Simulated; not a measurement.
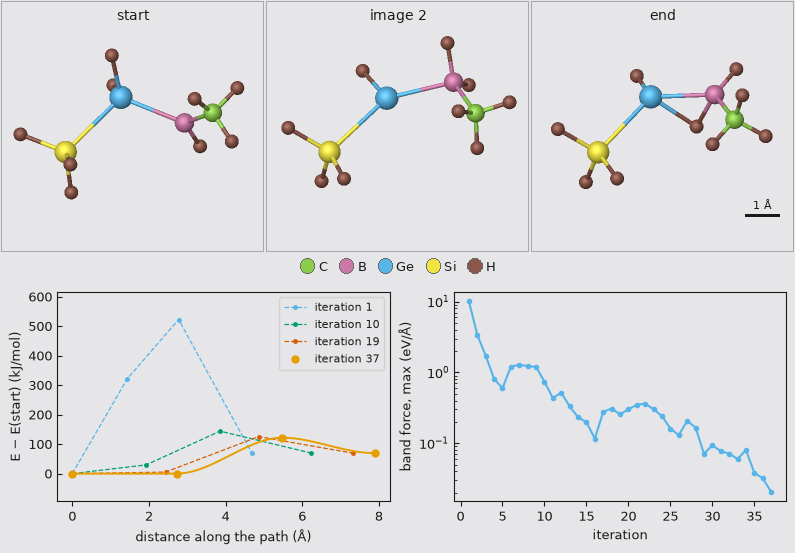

A search for the minimum-energy path of CH9BGeSi by the nudged elastic band. Images are numbered from 0 (start) to 3 (end). The plot follows the band through its iterations. Style: ball-and-stick. Shown from a free direction.

Theory: RHF/def2-SVP. Settings: 2 movable images; climbing image; force threshold 0.03 eV/Å; iteration limit 60; starting path through a guess of the saddle point.

Question: Did the band converge, and can the barrier be trusted?

Answer: The run is converged, with reservations. The band converged in 37 iterations. The largest component of the band force went from 10 to 0.021 eV/Å. The climbing image converged on the top of the path. Its curvatures weren't checked. So few images resolve the path coarsely. The first iteration put the highest image at 522.7 kJ/mol. The highest point, image 2, lies 121.9 kJ/mol above the start and 52.4 kJ/mol above the end; the end is at +69.6 kJ/mol relative to the start.

The run took 2.7 min on 2 threads of Arm Neoverse V1, with other jobs on the host, peak memory 0.3 GiB.
